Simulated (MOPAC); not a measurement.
# Si4H9ClO (SMILES [SiH3]O[Si]([SiH3])([SiH3])Cl) at 5 levels

Aim: a comparison of 5 runs (AM1, MNDO, PM6, PM6-D3H4, PM7) of Si4H9ClO. 

The calculation is run with MOPAC 23.2.5.

4 further runs of the same task are left out: 1 that didn't finish, 3 set aside as unsound or not needed.

## 1. The structure to begin with

Si4H9ClO has 15 atoms, charge 0, and is taken as a singlet. As SMILES, `[SiH3]O[Si]([SiH3])([SiH3])Cl`. Geometry: a rough force-field guess. This is one conformer, not always the lowest.

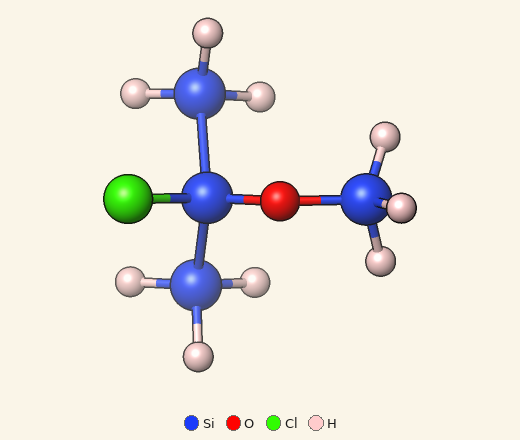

The structure, seen from a chosen angle (silicon blue, oxygen red, chlorine green, hydrogen pink).

## 2. Energy and gradient at AM1 (run 1)

Contents of calc.mop:

```
AM1 DISP GRADIENTS BONDS 1SCF AUX(PRECISION=6) THREADS=1
gradient of ClH9OSi4

Si -0.423800 1 -1.004300 1 2.330600 1
O 0.076200 1 0.379800 1 1.518800 1
Si 0.315800 1 0.913100 1 -0.045100 1
Si 1.907800 1 -0.418300 1 -1.182400 1
Si -1.562700 1 0.878500 1 -1.336700 1
Cl 1.077800 1 2.834000 1 0.164600 1
H 0.418000 1 -2.107000 1 1.965600 1
H -1.817100 1 -1.222900 1 1.862300 1
H -0.437300 1 -0.706400 1 3.822400 1
H 2.075400 1 0.092300 1 -2.528000 1
H 1.272200 1 -1.805900 1 -1.272300 1
H 3.156200 1 -0.508800 1 -0.449300 1
H -2.684300 1 1.742800 1 -0.720200 1
H -1.319100 1 1.405000 1 -2.673000 1
H -2.076800 1 -0.522700 1 -1.428000 1
```

Started as:

```console
$ mopac calc.mop
```

calc.out:

```text
MOPAC v23.2.5
AM1 CALCULATION RESULTS
[...]
           Empirical Formula: H9 O Si4 Cl  =    15 atoms
      MOLECULAR POINT GROUP   :   C1
[...]
     SCF FIELD WAS ACHIEVED
[...]
                              SUM =        -80.24598 KCAL/MOL = FINAL HEAT OF FORMATION
          TOTAL ENERGY            =      -1153.32755 EV
          ELECTRONIC ENERGY       =      -3935.26189 EV
          CORE-CORE REPULSION     =       2781.93433 EV
          COSMO AREA              =        207.86 SQUARE ANGSTROMS
          COSMO VOLUME            =        231.13 CUBIC ANGSTROMS
          GRADIENT NORM           =        120.78244          =       31.18589 PER ATOM
          IONIZATION POTENTIAL    =          9.815687 EV
          HOMO LUMO ENERGIES (EV) =         -9.816 -1.442
          NO. OF FILLED LEVELS    =         19
          MOLECULAR WEIGHT        =        172.8655         POINT GROUP:  C1
[...]
              NET ATOMIC CHARGES AND DIPOLE CONTRIBUTIONS
  ATOM NO.   TYPE          CHARGE      No. of ELECS.   s-Pop       p-Pop
    1         Si           1.105885        2.8941     0.82613     2.06798
    2          O          -0.805153        6.8052     1.81030     4.99486
    3         Si           0.975610        3.0244     0.85365     2.17074
    4         Si           0.086527        3.9135     0.93223     2.98124
    5         Si           0.043244        3.9568     0.93967     3.01708
    6         Cl          -0.287168        7.2872     1.98035     5.30682
    7          H          -0.236878        1.2369     1.23688
    8          H          -0.234346        1.2343     1.23435
    9          H          -0.177634        1.1776     1.17763
   10          H          -0.088973        1.0890     1.08897
   11          H          -0.082089        1.0821     1.08209
   12          H          -0.086645        1.0866     1.08665
[...]
 DIPOLE           X         Y         Z       TOTAL
 POINT-CHG.    -0.845    -1.975     1.207     2.464
 HYBRID         0.015    -0.053    -0.416     0.419
 SUM           -0.830    -2.028     0.791     2.329
[...]
 * JOB ENDED NORMALLY *
[...]
```

Run time: 0.04 s. Hardware: 1 thread of Arm Neoverse N1, shared host.

## 3. Energy and gradient at MNDO (run 2)

Contents of clh9osi4.mop:

```
MNDO 1SCF BONDS DISP GRADIENTS AUX(PRECISION=6) THREADS=1
ClH9OSi4

Si -0.423800 1 -1.004300 1 2.330600 1
O 0.076200 1 0.379800 1 1.518800 1
Si 0.315800 1 0.913100 1 -0.045100 1
Si 1.907800 1 -0.418300 1 -1.182400 1
Si -1.562700 1 0.878500 1 -1.336700 1
Cl 1.077800 1 2.834000 1 0.164600 1
H 0.418000 1 -2.107000 1 1.965600 1
H -1.817100 1 -1.222900 1 1.862300 1
H -0.437300 1 -0.706400 1 3.822400 1
H 2.075400 1 0.092300 1 -2.528000 1
H 1.272200 1 -1.805900 1 -1.272300 1
H 3.156200 1 -0.508800 1 -0.449300 1
H -2.684300 1 1.742800 1 -0.720200 1
H -1.319100 1 1.405000 1 -2.673000 1
H -2.076800 1 -0.522700 1 -1.428000 1
```

Started as:

```console
$ mopac clh9osi4.mop
```

clh9osi4.out:

```text
MOPAC v23.2.5
MNDO CALCULATION RESULTS
[...]
           Empirical Formula: H9 O Si4 Cl  =    15 atoms
      MOLECULAR POINT GROUP   :   C1
[...]
     SCF FIELD WAS ACHIEVED
[...]
                              SUM =        -82.20363 KCAL/MOL = FINAL HEAT OF FORMATION
          TOTAL ENERGY            =      -1156.04003 EV
          ELECTRONIC ENERGY       =      -3936.39669 EV
          CORE-CORE REPULSION     =       2780.35666 EV
          COSMO AREA              =        207.86 SQUARE ANGSTROMS
          COSMO VOLUME            =        231.13 CUBIC ANGSTROMS
          GRADIENT NORM           =        159.19580          =       41.10418 PER ATOM
          IONIZATION POTENTIAL    =          8.761698 EV
          HOMO LUMO ENERGIES (EV) =         -8.762 -0.518
          NO. OF FILLED LEVELS    =         19
          MOLECULAR WEIGHT        =        172.8655         POINT GROUP:  C1
[...]
              NET ATOMIC CHARGES AND DIPOLE CONTRIBUTIONS
  ATOM NO.   TYPE          CHARGE      No. of ELECS.   s-Pop       p-Pop
    1         Si           1.582178        2.4178     1.03595     1.38187
    2          O          -0.864983        6.8650     1.79762     5.06737
    3         Si           0.613523        3.3865     1.18996     2.19652
    4         Si           1.071592        2.9284     1.13363     1.79477
    5         Si           1.033004        2.9670     1.13440     1.83260
    6         Cl          -0.455185        7.4552     1.98541     5.46977
    7          H          -0.370839        1.3708     1.37084
    8          H          -0.382565        1.3826     1.38256
    9          H          -0.338302        1.3383     1.33830
   10          H          -0.315422        1.3154     1.31542
   11          H          -0.332990        1.3330     1.33299
   12          H          -0.306816        1.3068     1.30682
[...]
 DIPOLE           X         Y         Z       TOTAL
 POINT-CHG.    -0.363    -3.680    -1.186     3.883
 HYBRID         0.123     0.381     0.360     0.539
 SUM           -0.240    -3.299    -0.825     3.409
[...]
 * JOB ENDED NORMALLY *
[...]
```

It took 0.04 s on 1 thread of Arm Neoverse N1, shared host.

## 4. Energy and forces at PM6 (run 3)

Contents of calc.mop:

```
PM6 1SCF BONDS GRADIENTS DISP AUX(PRECISION=6) THREADS=1
ClH9OSi4, PM6

Si    -0.423800 1    -1.004300 1     2.330600 1
O      0.076200 1     0.379800 1     1.518800 1
Si     0.315800 1     0.913100 1    -0.045100 1
Si     1.907800 1    -0.418300 1    -1.182400 1
Si    -1.562700 1     0.878500 1    -1.336700 1
Cl     1.077800 1     2.834000 1     0.164600 1
H      0.418000 1    -2.107000 1     1.965600 1
H     -1.817100 1    -1.222900 1     1.862300 1
H     -0.437300 1    -0.706400 1     3.822400 1
H      2.075400 1     0.092300 1    -2.528000 1
H      1.272200 1    -1.805900 1    -1.272300 1
H      3.156200 1    -0.508800 1    -0.449300 1
H     -2.684300 1     1.742800 1    -0.720200 1
H     -1.319100 1     1.405000 1    -2.673000 1
H     -2.076800 1    -0.522700 1    -1.428000 1
```

Started as:

```console
$ mopac calc.mop
```

calc.out:

```text
MOPAC v23.2.5
PM6 CALCULATION RESULTS
[...]
           Empirical Formula: H9 O Si4 Cl  =    15 atoms
      MOLECULAR POINT GROUP   :   C1
[...]
     SCF FIELD WAS ACHIEVED
[...]
                              SUM =       -110.90416 KCAL/MOL = FINAL HEAT OF FORMATION
          TOTAL ENERGY            =       -962.75654 EV
          ELECTRONIC ENERGY       =      -3476.46689 EV
          CORE-CORE REPULSION     =       2513.71035 EV
          COSMO AREA              =        207.86 SQUARE ANGSTROMS
          COSMO VOLUME            =        231.13 CUBIC ANGSTROMS
          GRADIENT NORM           =         99.21506          =       25.61722 PER ATOM
          IONIZATION POTENTIAL    =          8.069550 EV
          HOMO LUMO ENERGIES (EV) =         -8.070 -1.065
          NO. OF FILLED LEVELS    =         19
          MOLECULAR WEIGHT        =        172.8655         POINT GROUP:  C1
[...]
              NET ATOMIC CHARGES AND DIPOLE CONTRIBUTIONS
  ATOM NO.   TYPE          CHARGE      No. of ELECS.   s-Pop       p-Pop       d-Pop
    1         Si           0.340624        3.6594     1.17168     1.68950     0.79819
    2          O          -0.559380        6.5594     1.63049     4.92889
    3         Si           0.489983        3.5100     1.21658     1.47805     0.81539
    4         Si           0.053609        3.9464     1.26575     2.26141     0.41924
    5         Si           0.049592        3.9504     1.26661     2.27326     0.41053
    6         Cl          -0.234744        7.2347     1.99388     5.23873     0.00213
    7          H          -0.019022        1.0190     1.01902
    8          H          -0.016129        1.0161     1.01613
    9          H          -0.004918        1.0049     1.00492
   10          H          -0.018834        1.0188     1.01883
   11          H          -0.016776        1.0168     1.01678
   12          H          -0.017715        1.0177     1.01771
[...]
 DIPOLE           X         Y         Z       TOTAL
 POINT-CHG.    -1.271    -3.282    -0.837     3.618
 HYBRID         0.812     1.066     0.305     1.374
 SUM           -0.459    -2.216    -0.532     2.325
[...]
 * JOB ENDED NORMALLY *
[...]
```

It took 0.06 s on 1 thread of Arm Neoverse N1, shared host.

Run 4 isn't shown in full; the table further down has it.

## 5. Energy and forces at PM7 (run 5)

Contents of job.mop:

```
PM7 1SCF DISP GRADIENTS BONDS AUX(PRECISION=9) THREADS=1
ClH9OSi4, PM7

Si -0.423800 1 -1.004300 1 2.330600 1
O 0.076200 1 0.379800 1 1.518800 1
Si 0.315800 1 0.913100 1 -0.045100 1
Si 1.907800 1 -0.418300 1 -1.182400 1
Si -1.562700 1 0.878500 1 -1.336700 1
Cl 1.077800 1 2.834000 1 0.164600 1
H 0.418000 1 -2.107000 1 1.965600 1
H -1.817100 1 -1.222900 1 1.862300 1
H -0.437300 1 -0.706400 1 3.822400 1
H 2.075400 1 0.092300 1 -2.528000 1
H 1.272200 1 -1.805900 1 -1.272300 1
H 3.156200 1 -0.508800 1 -0.449300 1
H -2.684300 1 1.742800 1 -0.720200 1
H -1.319100 1 1.405000 1 -2.673000 1
H -2.076800 1 -0.522700 1 -1.428000 1
```

Started as:

```console
$ mopac job.mop
```

job.out:

```text
MOPAC v23.2.5
PM7 CALCULATION RESULTS
[...]
           Empirical Formula: H9 O Si4 Cl  =    15 atoms
      MOLECULAR POINT GROUP   :   C1
[...]
     SCF FIELD WAS ACHIEVED
[...]
                              SUM =       -112.73475 KCAL/MOL = FINAL HEAT OF FORMATION
          TOTAL ENERGY            =      -1091.58696 EV
          ELECTRONIC ENERGY       =      -3855.58415 EV
          CORE-CORE REPULSION     =       2763.99719 EV
          COSMO AREA              =        207.86 SQUARE ANGSTROMS
          COSMO VOLUME            =        231.13 CUBIC ANGSTROMS
          GRADIENT NORM           =        108.02524          =       27.89200 PER ATOM
          IONIZATION POTENTIAL    =          9.983622 EV
          HOMO LUMO ENERGIES (EV) =         -9.984 -0.523
          NO. OF FILLED LEVELS    =         19
          MOLECULAR WEIGHT        =        172.8655         POINT GROUP:  C1
[...]
              NET ATOMIC CHARGES AND DIPOLE CONTRIBUTIONS
  ATOM NO.   TYPE          CHARGE      No. of ELECS.   s-Pop       p-Pop       d-Pop
    1         Si           0.242427        3.7576     0.92616     2.63880     0.19260
    2          O          -0.704080        6.7041     1.67926     5.02482
    3         Si           0.266569        3.7334     0.85868     2.64386     0.23089
    4         Si           0.020317        3.9797     0.92313     2.96082     0.09574
    5         Si           0.002017        3.9980     0.91670     2.98485     0.09643
    6         Cl          -0.201472        7.2015     1.98093     5.21740     0.00314
    7          H           0.039948        0.9601     0.96005
    8          H           0.046513        0.9535     0.95349
    9          H           0.071141        0.9289     0.92886
   10          H           0.033612        0.9664     0.96639
   11          H           0.032569        0.9674     0.96743
   12          H           0.037434        0.9626     0.96257
[...]
 DIPOLE           X         Y         Z       TOTAL
 POINT-CHG.    -1.738    -4.761    -2.171     5.514
 HYBRID         0.723     1.393     1.448     2.135
 SUM           -1.015    -3.368    -0.723     3.592
[...]
 * JOB ENDED NORMALLY *
[...]
```

It took 0.06 s on 1 thread of Arm Neoverse N1, shared host.

## 6. All runs side by side

| run | level | heat of formation (kcal/mol) | dipole moment (D) | HOMO energy (eV) | LUMO energy (eV) | wall time |
| --- | --- | --- | --- | --- | --- | --- |
| 1 | AM1 | -80.25 | 2.33 | -9.82 | -1.44 | 0.04 s |
| 2 | MNDO | -82.20 | 3.41 | -8.76 | -0.52 | 0.04 s |
| 3 | PM6 | -110.90 | 2.32 | -8.07 | -1.06 | 0.06 s |
| 4 | PM6-D3H4 | -111.77 | 2.32 | -8.07 | -1.06 | 0.06 s |
| 5 | PM7 | -112.73 | 3.59 | -9.98 | -0.52 | 0.06 s |

## 7. Outcome

| quantity | value |
| --- | --- |
| run 5: total energy | -40.11508 Eh |
| run 5: dipole moment | 3.59 D |
| run 5: HOMO energy | -9.98 eV |
| run 5: LUMO energy | -0.52 eV |
| run 5: HOMO–LUMO gap | 9.46 eV |
| run 5: dispersion energy | -3.09 kJ/mol |
| run 5: heat of formation at this unrelaxed shape | -112.7 kcal/mol |
| run 5: largest force on an atom | 2.312 eV/Å |

In words: The dipole moment (its size) runs from 2.32 D (PM6) to 3.59 D (PM7). The HOMO–LUMO gap runs from 7.01 eV (PM6) to 9.46 eV (PM7). Force-field and semi-empirical energies have zeros of their own, so their totals don't compare. All runs together took 0.26 s, the longest 0.06 s.
